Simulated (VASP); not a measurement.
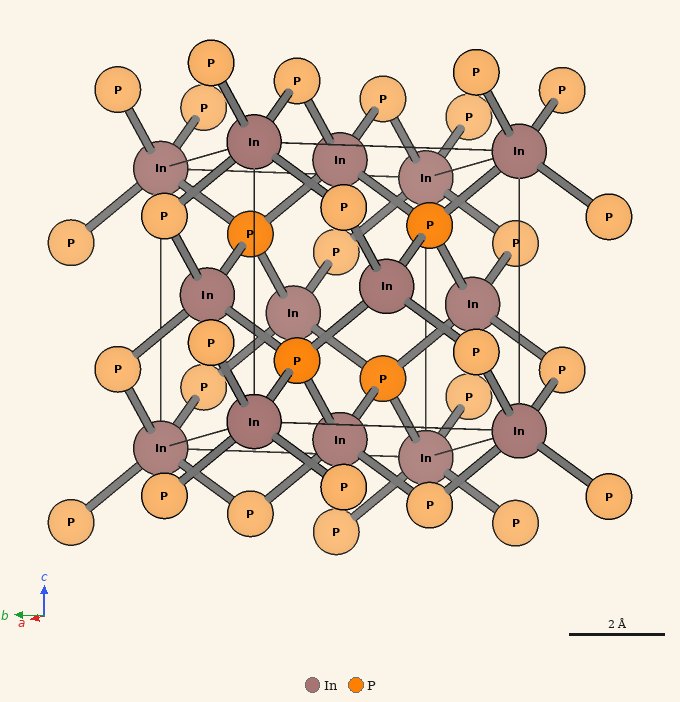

Figure 1. The structure (ball-and-stick view of the cell 2 times as large as that of the calculation, set on its symmetry axes, seen at an oblique angle; neighbours outside the cell are drawn fainter). An atom can appear more than once, as a periodic image. Near neighbours in the periodic cell (some may lie outside the picture): In has 4 P at 2.58 Å; P has 4 In at 2.58 Å.

## InP: single-point calculation

The run: single-point calculation of InP (F-43m, 4 atoms in the cell). Method and program: Kohn-Sham DFT of a periodic cell, PBE, VASP PAW PBE potentials, recommended, no spin polarisation (VASP 6.6.1).

The structure was built on a prototype by a generator; it need not be a known phase.

**INCAR**
```
PREC = Accurate
ENCUT = 520
EDIFF = 1E-7
ISMEAR = 0
SIGMA = 0.1
LREAL = False
LASPH = True
NELM = 100
ALGO = Normal
ISIF = 2
LWAVE = False
LCHARG = False
GGA = PE
NBANDS = 26
```

**KPOINTS**
```
regular mesh
0
Gamma
  4 4 4
```

**POSCAR**
```
InP
1.0
    4.2142065843      0.0000000000      0.0000000000
    0.0000000000      5.9597881062      0.0000000000
    0.0000000000      0.0000000000      4.2142065843
In P
2 2
Direct
    0.0000000000      0.0000000000      0.0000000000
    0.5000000000      0.5000000000      0.5000000000
    0.0000000000      0.2500000000      0.5000000000
    0.5000000000      0.7500000000      0.0000000000
```

Machine: 1 thread of Intel Xeon (Granite Rapids), 64 GiB of memory available, shared host.

Launched with:
```bash
cat potpaw_PBE.64/In_d/POTCAR potpaw_PBE.64/P/POTCAR > POTCAR
mpirun -np 1 vasp_std > vasp.out
```

**OSZICAR**
```
N       E                     dE             d eps       ncg     rms          rms(c)
DAV:   1     0.300384403254E+03    0.30038E+03   -0.16476E+04   936   0.157E+03
DAV:   2     0.145726784763E+02   -0.28581E+03   -0.27697E+03   944   0.381E+02
DAV:   3    -0.161834667739E+02   -0.30756E+02   -0.30288E+02  1220   0.137E+02
DAV:   4    -0.174946776270E+02   -0.13112E+01   -0.13076E+01  1096   0.285E+01
DAV:   5    -0.175658016739E+02   -0.71124E-01   -0.71110E-01  1496   0.621E+00    0.749E+00
DAV:   6    -0.167770036440E+02    0.78880E+00   -0.13631E+00  1288   0.152E+01    0.441E+00
DAV:   7    -0.167410683555E+02    0.35935E-01   -0.56856E-01  1448   0.409E+00    0.173E+00
DAV:   8    -0.167399014145E+02    0.11669E-02   -0.57835E-02  1372   0.264E+00    0.562E-01
DAV:   9    -0.167404311922E+02   -0.52978E-03   -0.90690E-03  1306   0.135E+00    0.197E-01
DAV:  10    -0.167406499689E+02   -0.21878E-03   -0.98357E-04  1246   0.306E-01    0.139E-01
DAV:  11    -0.167408919820E+02   -0.24201E-03   -0.67322E-04  1166   0.170E-01    0.104E-01
DAV:  12    -0.167408919883E+02   -0.62660E-08   -0.45076E-05  1030   0.427E-02    0.461E-02
DAV:  13    -0.167408928277E+02   -0.83941E-06   -0.37324E-06  1176   0.964E-03    0.292E-02
DAV:  14    -0.167408939895E+02   -0.11618E-05   -0.25017E-06   832   0.975E-03    0.129E-02
DAV:  15    -0.167408941406E+02   -0.15113E-06   -0.65551E-07  1034   0.406E-03    0.493E-03
DAV:  16    -0.167408942090E+02   -0.68412E-07   -0.47052E-08   572   0.175E-03
   1 F= -.16740894E+02 E0= -.16740880E+02  d E =-.279918E-04
```

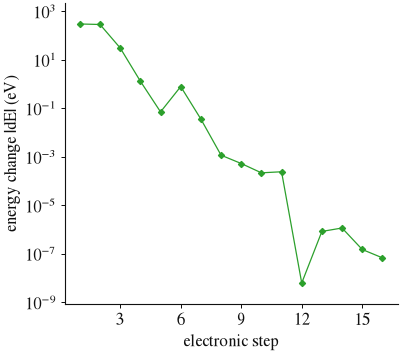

Figure 2. Convergence of the self-consistent field: energy change |dE| against the electronic step. It takes 16 electronic steps. The density is held fixed in the first few steps, and dE rises again when its update begins.

**Parts of OUTCAR**
```
PREC = Accurate
   ENCUT = 520
   EDIFF = 1E-7
   ISMEAR = 0
   LREAL = False
   LASPH = True
   NELM = 100
   ISIF = 2
   GGA = PE

 ion  position               nearest neighbor table
   1  0.000  0.000  0.000-   3 2.58   4 2.58   3 2.58   4 2.58
   2  0.500  0.500  0.500-   3 2.58   4 2.58   4 2.58   3 2.58
   3  0.000  0.250  0.500-   1 2.58   2 2.58   1 2.58   2 2.58
   4  0.500  0.750  0.000-   1 2.58   2 2.58   2 2.58   1 2.58

  LATTYP: Found a simple tetragonal cell.
 ALAT       =     4.2142065843
 C/A-ratio  =     1.4142135624

  Lattice vectors:

 A1 = (  -4.2142065843,   0.0000000000,   0.0000000000)
 A2 = (   0.0000000000,   0.0000000000,   4.2142065843)
 A3 = (   0.0000000000,   5.9597881062,   0.0000000000)

Analysis of symmetry for initial positions (statically):
=====================================================================
 Subroutine PRICEL returns following result:

  LATTYP: Found a face centered cubic cell.
 ALAT       =     5.9597881062

  Lattice vectors:

 A1 = (  -2.1071032922,   2.9798940531,   2.1071032922)
 A2 = (   0.0000000000,   0.0000000000,   4.2142065843)
 A3 = (   2.1071032922,   2.9798940531,   2.1071032922)

   2 primitive cells build up your supercell.

 Routine SETGRP: Setting up the symmetry group for a
 simple tetragonal supercell.

 Subroutine GETGRP returns: Found  8 space group operations
 (whereof  8 operations were pure point group operations)
 out of a pool of 16 trial point group operations.

The static configuration has the point symmetry D_2d.

Analysis of symmetry for dynamics (positions and initial velocities):
=====================================================================
 Subroutine PRICEL returns following result:

  LATTYP: Found a face centered cubic cell.
 ALAT       =     5.9597881062

  Lattice vectors:

 A1 = (  -2.1071032922,   2.9798940531,   2.1071032922)
 A2 = (   0.0000000000,   0.0000000000,   4.2142065843)
 A3 = (   2.1071032922,   2.9798940531,   2.1071032922)

   2 primitive cells build up your supercell.

 Routine SETGRP: Setting up the symmetry group for a
 simple tetragonal supercell.

 Subroutine GETGRP returns: Found  8 space group operations
 (whereof  8 operations were pure point group operations)
 out of a pool of 16 trial point group operations.

The dynamic configuration has the point symmetry D_2d.

 Subroutine INISYM returns: Found  8 space group operations
 (whereof  8 operations are pure point group operations),
 and found     2 'primitive' translations

----------------------------------------------------------------------------------------

                                     Primitive cell

  volume of cell :      52.9215

  direct lattice vectors                    reciprocal lattice vectors
    -2.107103292  2.979894053  2.107103292    -0.237292591  0.167791200  0.000000000
     0.000000000  0.000000000  4.214206584     0.000000000 -0.167791200  0.237292591
     2.107103292  2.979894053  2.107103292     0.237292591  0.167791200  0.000000000

  length of vectors
     4.214206584  4.214206584  4.214206584     0.290622884  0.290622884  0.290622884

  position of ions in fractional coordinates (direct lattice)
     0.000000000  0.000000000  0.000000000
     0.250000000  0.250000000  0.250000000

  ion indices of the primitive-cell ions
   primitive index   ion index
                 1           1
                 2           3

----------------------------------------------------------------------------------------

 KPOINTS: regular mesh

Automatic generation of k-mesh.
 Grid dimensions read from file:
 generate k-points for:    4    4    4

 Generating k-lattice:

  Cartesian coordinates                     Fractional coordinates (reciprocal lattice)
     0.059323148  0.000000000  0.000000000     0.250000000  0.000000000  0.000000000
     0.000000000  0.041947800  0.000000000     0.000000000  0.250000000  0.000000000
     0.000000000  0.000000000  0.059323148     0.000000000  0.000000000  0.250000000

  Length of vectors
     0.059323148  0.041947800  0.059323148

  Shift w.r.t. Gamma in fractional coordinates (k-lattice)
     0.000000000  0.000000000  0.000000000

 Subroutine IBZKPT returns following result:
 ===========================================

 Found     18 irreducible k-points:

 Following reciprocal coordinates:
            Coordinates               Weight
  0.000000  0.000000  0.000000      1.000000
  0.250000  0.000000  0.000000      4.000000
  0.500000  0.000000  0.000000      2.000000
  0.000000  0.250000  0.000000      2.000000
  0.250000  0.250000  0.000000      8.000000
  0.500000  0.250000  0.000000      4.000000
  0.000000  0.500000  0.000000      1.000000
  0.250000  0.500000  0.000000      4.000000
  0.500000  0.500000  0.000000      2.000000
  0.250000  0.000000  0.250000      4.000000
  0.500000  0.000000  0.250000      4.000000
  0.250000  0.250000  0.250000      8.000000
  0.500000  0.250000  0.250000      8.000000
  0.250000  0.500000  0.250000      4.000000
  0.500000  0.500000  0.250000      4.000000
  0.500000  0.000000  0.500000      1.000000
  0.500000  0.250000  0.500000      2.000000
  0.500000  0.500000  0.500000      1.000000
   k-points           NKPTS =     18   k-points in BZ     NKDIM =     18   number of bands    NBANDS=     26
   number of dos      NEDOS =    301   number of ions     NIONS =      4
   total plane-waves  NPLWV =  49152
   dimension x,y,z NGX =    32 NGY =   48 NGZ =   32
   dimension x,y,z NGXF=    64 NGYF=   96 NGZF=   64
   ions per type =               2   2
   NGX,Y,Z   is equivalent  to a cutoff of  12.62, 13.39, 12.62 a.u.
   NGXF,Y,Z  is equivalent  to a cutoff of  25.25, 26.78, 25.25 a.u.
 SYSTEM =  unknown system
   PREC   = accura    normal or accurate (medium, high low for compatibility)
   ISTART =      0    job   : 0-new  1-cont  2-samecut
   ICHARG =      2    charge: 1-file 2-atom 10-const
   ISPIN  =      1    spin polarized calculation?
   LNONCOLLINEAR =      F non collinear calculations
   LSORBIT =      F    spin-orbit coupling
   LASPH  =      T    aspherical Exc in radial PAW
   ENCUT  =  520.0 eV  38.22 Ry    6.18 a.u.   7.84 11.08  7.84*2*pi/ulx,y,z
   NELM   =    100;   NELMIN=  2; NELMDL= -5     # of ELM steps
   EDIFF  = 0.1E-06   stopping-criterion for ELM
   LREAL  =      F    real-space projection
   EDIFFG = 0.1E-05   stopping-criterion for IOM
   NSW    =      0    number of steps for IOM
   IBRION =     -1    ionic relax: 0-MD 1-quasi-New 2-CG
   NFREE  =      0    steps in history (QN), initial steepest desc. (CG)
   ISIF   =      2    stress and relaxation
   ISYM   =      2    0-nonsym 1-usesym 2-fastsym
   POTIM  = 0.5000    time-step for ionic-motion
   TEBEG  =    0.0;   TEEND  =   0.0 temperature during run
   PSTRESS=    0.0 pullay stress
   NELECT =      36.0000    total number of electrons
   NUPDOWN=      -1.0000    fix difference up-down
   EMIN   =  10.00;   EMAX   =-10.00  energy-range for DOS
   EFERMI =   0.00;   METHOD = LEGACY
   ISMEAR =     0;   SIGMA  =   0.10  broadening in eV -4-tet -1-fermi 0-gaus
   EFERMI_NEDOS =   21; number of points for ismear=-14 and -15
   IALGO  =     38    algorithm
   IMIX   =      4    mixing-type and parameters
     AMIX     =   0.40;   BMIX     =  1.00
     AMIX_MAG =   1.60;   BMIX_MAG =  1.00
  volume/ion in A,a.u.               =      26.46       178.57
  Fermi-wavevector in a.u.,A,eV,Ry     =   1.142760  2.159502 17.767839  1.305899
  Thomas-Fermi vector in A             =   2.279457
   LORBIT       =      0    0 simple, 1 ext, 2 COOP (PROOUT), +10 PAW based schemes
   GGA     = PE    functional components
   LHFCALC =     F    Hartree Fock is set to
   AEXX    =    0.0000 exact exchange contribution
   IVDW    =     0    specifies the selected vdW correction
   LEPSILON=     F    determine dielectric tensor
   LRPA    =     F    only Hartree local field effects (RPA)
 non-spin polarized calculation
 Gauss-broadening in eV      SIGMA  =   0.10
  energy-cutoff  :      520.00
  volume of cell :      105.84
 maximum number of plane-waves:      2916
 NGX is ok and might be reduce to    32
   NGX = 15   NGY = 23   NGZ = 15

 number of electron      36.0000017 magnetization

 Free energy of the ion-electron system (eV)
  ---------------------------------------------------
  ext. energy  EPLUGINS =         0.00000000
  ---------------------------------------------------
  free energy    TOTEN  =       -16.74089421 eV

  energy without entropy =      -16.74086622  energy(sigma->0) =      -16.74088021

 E-fermi :   4.8995     XC(G=0):  -9.0553     alpha+bet :-10.5592

 val. band max:        4.6731651609   @ k =   0.0000   0.0000   0.0000
 cond. band min:       5.1041714087   @ k =   0.0000   0.0000   0.0000
 fundamental gap:      0.4310062479
 Fermi energy:         4.8994866604

 k-point     1 :       0.0000    0.0000    0.0000
  band No.  band energies     occupation
      1      -9.5952      2.00000
      2      -9.4429      2.00000
      3      -9.4429      2.00000
      4      -9.4406      2.00000
      5      -9.3578      2.00000
      6      -9.3555      2.00000
      7      -9.3555      2.00000
      8      -9.3166      2.00000
      9      -9.3122      2.00000
     10      -9.2827      2.00000
     11      -6.5161      2.00000
     12      -4.3504      2.00000
     13      -0.8779      2.00000
     14       2.5125      2.00000
     15       2.5125      2.00000
     16       4.6678      1.99895
     17       4.6732      1.99863
     18       4.6732      1.99863
     19       5.1042      0.00380
     20       6.5073      0.00000
     21       6.9287      0.00000
     22       8.7478      0.00000
     23       8.7478      0.00000
     24       8.7516      0.00000
     25      13.0174      0.00000
     26      13.5768      0.00000

 k-point     2 :       0.2500    0.0000    0.0000
  band No.  band energies     occupation
      1      -9.5714      2.00000
      2      -9.4805      2.00000
      3      -9.4295      2.00000
      4      -9.4216      2.00000
      5      -9.3811      2.00000
      6      -9.3676      2.00000
      7      -9.3378      2.00000
      8      -9.3155      2.00000
      9      -9.3124      2.00000
     10      -9.2950      2.00000
     11      -6.0885      2.00000
     12      -4.3667      2.00000
     13      -0.7420      2.00000
     14       1.5972      2.00000
     15       2.1452      2.00000
     16       2.8696      2.00000
     17       3.6755      2.00000
     18       4.4532      2.00000
     19       6.7968      0.00000
     20       7.0415      0.00000
     21       8.7828      0.00000
     22       8.9522      0.00000
     23       9.1471      0.00000
     24       9.7729      0.00000
     25      12.0350      0.00000
     26      12.0809      0.00000

 k-point     3 :       0.5000    0.0000    0.0000
  band No.  band energies     occupation
      1      -9.5344      2.00000
      2      -9.5344      2.00000
      3      -9.4031      2.00000
      4      -9.4031      2.00000
      5      -9.3981      2.00000
      6      -9.3981      2.00000
      7      -9.3129      2.00000
      8      -9.3129      2.00000
      9      -9.3117      2.00000
     10      -9.3117      2.00000
     11      -5.0569      2.00000
     12      -5.0569      2.00000
     13       0.0442      2.00000
     14       0.0442      2.00000
     15       2.0368      2.00000
     16       2.0368      2.00000
     17       3.7206      2.00000
     18       3.7206      2.00000
     19       7.5441      0.00000
     20       7.5441      0.00000
     21       9.6583      0.00000
     22       9.6583      0.00000
     23      10.1324      0.00000
     24      10.1324      0.00000
     25      10.2349      0.00000
     26      10.2349      0.00000

 k-point     4 :       0.0000    0.2500    0.0000
  band No.  band energies     occupation
      1      -9.5755      2.00000
      2      -9.4672      2.00000
      3      -9.4305      2.00000
      4      -9.4305      2.00000
      5      -9.3687      2.00000
      6      -9.3687      2.00000
      7      -9.3510      2.00000
      8      -9.3215      2.00000
      9      -9.3079      2.00000
     10      -9.2871      2.00000
     11      -6.2971      2.00000
     12      -4.8525      2.00000
     13      -0.1449      2.00000
     14       2.7385      2.00000
     15       2.7385      2.00000
     16       3.0783      2.00000
     17       4.1989      2.00000
     18       4.1989      2.00000
     19       6.6336      0.00000
     20       6.6426      0.00000
     21       7.2712      0.00000
     22       8.1352      0.00000
     23       9.4340      0.00000
     24       9.4340      0.00000
     25      12.4541      0.00000
     26      12.6124      0.00000

 k-point     5 :       0.2500    0.2500    0.0000
  band No.  band energies     occupation
      1      -9.5583      2.00000
      2      -9.4918      2.00000
      3      -9.4232      2.00000
      4      -9.4219      2.00000
      5      -9.3905      2.00000
      6      -9.3805      2.00000
      7      -9.3324      2.00000
      8      -9.3142      2.00000
      9      -9.3099      2.00000
     10      -9.2945      2.00000
     11      -5.8934      2.00000
     12      -4.7068      2.00000
     13      -0.4692      2.00000
     14       1.3180      2.00000
     15       2.1330      2.00000
     16       3.0561      2.00000
     17       4.1546      2.00000
     18       4.1575      2.00000
     19       6.3143      0.00000
     20       7.2012      0.00000
     21       8.9321      0.00000
     22       9.4175      0.00000
     23       9.4187      0.00000
     24       9.8478      0.00000
     25      10.7661      0.00000
     26      11.2336      0.00000

 [... the levels of 12 k-points are left out ...]

 k-point    18 :       0.5000    0.5000    0.5000
  band No.  band energies     occupation
      1      -9.5681      2.00000
      2      -9.5681      2.00000
      3      -9.3929      2.00000
      4      -9.3929      2.00000
      5      -9.3594      2.00000
      6      -9.3594      2.00000
      7      -9.3289      2.00000
      8      -9.3289      2.00000
      9      -9.3037      2.00000
     10      -9.3037      2.00000
     11      -4.2886      2.00000
     12      -4.2886      2.00000
     13      -0.7367      2.00000
     14      -0.7367      2.00000
     15       1.9217      2.00000
     16       1.9217      2.00000
     17       1.9710      2.00000
     18       1.9710      2.00000
     19       8.8420      0.00000
     20       8.8420      0.00000
     21       8.9512      0.00000
     22       8.9512      0.00000
     23      10.1031      0.00000
     24      10.1031      0.00000
     25      10.8779      0.00000
     26      10.8779      0.00000

------------------------ aborting loop because EDIFF is reached ----------------------------------------

  FORCE on cell =-STRESS in cart. coord.  units (eV):
  Direction    XX          YY          ZZ          XY          YZ          ZX
  --------------------------------------------------------------------------------------
  -------------------------------------------------------------------------------------
  Total        0.0940184     -0.2355511      0.0940184      0.0000000      0.0000000      0.0000000
  in kB        1.4231839     -3.5656056      1.4231839      0.0000000      0.0000000      0.0000000
  external PRESSURE =      -0.2397459 kB  Pullay stress =       0.0000000 kB

 VOLUME and BASIS-vectors are now :
 -----------------------------------------------------------------------------
  energy-cutoff  :      520.00
  volume of cell :      105.84
      direct lattice vectors                 reciprocal lattice vectors
     4.214206584  0.000000000  0.000000000     0.237292591  0.000000000  0.000000000
     0.000000000  5.959788106  0.000000000     0.000000000  0.167791200  0.000000000
     0.000000000  0.000000000  4.214206584     0.000000000  0.000000000  0.237292591

 POSITION                                       TOTAL-FORCE (eV/Angst)
 -----------------------------------------------------------------------------------
      0.00000      0.00000      0.00000         0.000000     -0.000000      0.000000
      2.10710      2.97989      2.10710        -0.000000     -0.000000     -0.000000
      0.00000      1.48995      2.10710         0.000000      0.000000     -0.000000
      2.10710      4.46984      0.00000         0.000000      0.000000     -0.000000
 -----------------------------------------------------------------------------------
    total drift:                                0.000000      0.000001     -0.000000

  FREE ENERGIE OF THE ION-ELECTRON SYSTEM (eV)
  ---------------------------------------------------
  free  energy   TOTEN  =       -16.7408942090 eV

  energy  without entropy=      -16.7408662172  energy(sigma->0) =      -16.74088021
```

**CONTCAR**
```
InP
   1.00000000000000
     4.2142065843000003    0.0000000000000000    0.0000000000000000
     0.0000000000000000    5.9597881062000004    0.0000000000000000
     0.0000000000000000    0.0000000000000000    4.2142065843000003
  In              P
     2     2
Direct
     0.0000000000000000    0.0000000000000000    0.0000000000000000
     0.5000000000000000    0.5000000000000000    0.5000000000000000
     0.0000000000000000    0.2500000000000000    0.5000000000000000
     0.5000000000000000    0.7500000000000000    0.0000000000000000

  0.00000000E+00  0.00000000E+00  0.00000000E+00
  0.00000000E+00  0.00000000E+00  0.00000000E+00
  0.00000000E+00  0.00000000E+00  0.00000000E+00
  0.00000000E+00  0.00000000E+00  0.00000000E+00
```

**Summary**

- outcome: converged
- space group (tolerance 0.01 Å): F-43m (216)
- electrons treated: 36
- free energy: −16.7409 eV
- gap on the k-point mesh: 0.43 eV
- pressure: −0.02 GPa
- largest force (length of the vector): under 0.001 eV/Å
- wall time: 32 s
- peak memory: 0.22 GiB
